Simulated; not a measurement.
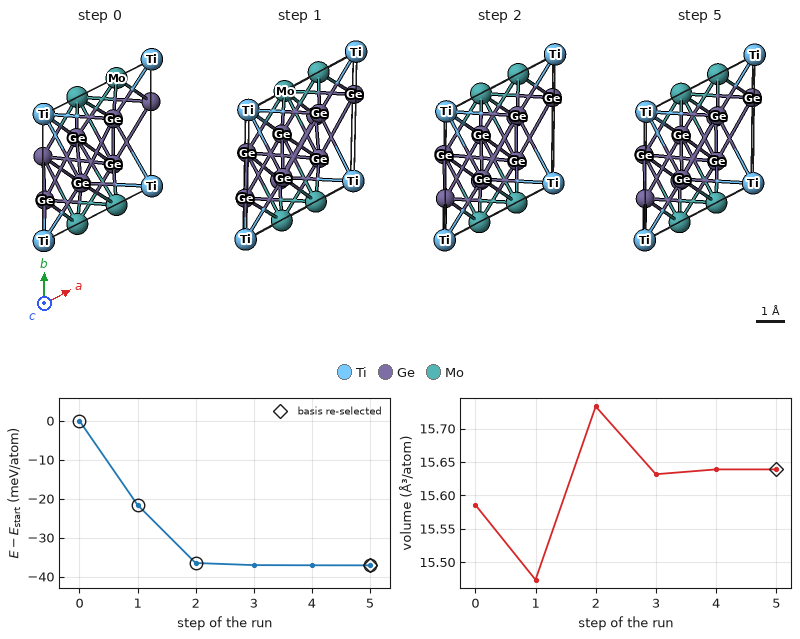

Frames of a relaxation of a crystal of TiGe6Mo2 (a generated structure, set up in P1) (coarse preliminary run), marked on the history of the run. A ball-and-stick model of the cell of the calculation, seen along the c axis.

Computed with an electronic-structure code, DFT PBE, scalar-relativistic, plane waves, PAW.

The input:
```yaml
crystal:
  lattice:
    - [4.6897133213, -0.0648012995, -0.0327978159]
    - [2.2878166567, 4.1511390098, -0.0060887415]
    - [2.2958357433, -0.0148938664, 7.1350014742]
  atoms:
    - { symbol: Ti, position: [0.0091736884, 0.0016731479, -0.015062779] }
    - { symbol: Ge, position: [0.3546150687, 0.3089873417, 1.0015884999] }
    - { symbol: Ge, position: [0.0194152826, 0.3188460041, 0.6660852476] }
    - { symbol: Ge, position: [0.6513242629, 0.3294233534, 0.3411189732] }
    - { symbol: Ge, position: [0.6522215901, 0.6871321775, 0.9975882037] }
    - { symbol: Ge, position: [0.3109961915, 0.6864123782, 0.6687844892] }
    - { symbol: Ge, position: [1.0009995003, 0.6709600608, 0.3328631285] }
    - { symbol: Mo, position: [0.6819143693, 0.9947476224, 0.6679802311] }
    - { symbol: Mo, position: [0.3193400461, 1.0018179142, 0.3390540058] }
basis:
  ecutwfc: 420
kpoints:
  mp_grid: { grid: [6, 6, 6] }
hamiltonian:
  xc: pbe
scf:
  occupations: { method: gaussian, width: 0.2 }
  lower_state_search: "off"
output:
  forces: true
  stress: true
  eigenvalues: true
relax:
  adjacent_minimum: "off"
  f_tol: 0.025
  max_steps: 60
  cell: { stress_tol: 0.25 }
```

Command:
```bash
dft run input.yaml --threads 4 --pin off --max-ram 8192MiB --backend cpu --events-out ev --progress --plain --runs-dir out
```

Question: Describe the path.

Answer: The energy falls by 37.1 meV per atom in 4 accepted moves (5 points after the start). Largest force component: 1.3 eV/Å at the start, 0.0042 eV/Å at the end. Pressure: 2.05 GPa at the start and 0.00 GPa at the end. At 1 point the geometry stayed and the basis and grid were re-selected for the new cell (energy shift of less than 0.05 meV per atom at most each time). The atom that moves furthest relative to the cell is Ti1 (0.11 Å along [−2 0 3]). By element the largest moves are Ti 0.11 Å, Ge 0.08 Å, Mo 0.07 Å. Cell: a 4.690 → 4.750 Å (+1.3 %), b 4.740 → 4.805 Å (+1.4 %), c 7.495 → 7.482 Å (−0.2 %), α 81.7° → 81.0°, β 72.6° → 71.5°, γ 61.9° → 60.4°. Volume +0.3 %. Among the contacts that change: Ti1–Ge4 2.902 → 2.735 Å, Ge3–Ge6 2.932 → 2.791 Å, Ge2–Ge5 2.925 → 2.789 Å, Ge6–Mo8 2.606 → 2.735 Å. The space group (tolerance 0.01 Å) goes from P1 (No. 1) to Fmmm (No. 69). Cost: 3.9 min on 4 threads of Arm Neoverse V1 (shared host), peak memory 1.2 GiB. Energy changes below include the shifts from bases selected anew. From step 0 to 1: Ti and Ge atoms move most (0.16 Å), volume −0.7 %, energy −21.6 meV per atom. From step 1 to 2: Ge and Mo atoms move most (0.09 Å), volume +1.7 %, energy −14.9 meV per atom. From step 2 to 5: volume −0.6 %, energy −0.6 meV per atom.

```tsv
step	E − E(0), meV/atom	largest force component, eV/Å	pressure, GPa	volume, Å³/atom	note
0	0.00	1.2897	2.05	15.586	
1	-21.58	0.7422	1.80	15.474	
2	-36.48	0.0888	-0.79	15.733	
3	-37.02	0.0550	0.07	15.632	
4	-37.07	0.0042	0.00	15.639	
5	-37.09	0.0042	0.00	15.639	same geometry, new basis
```
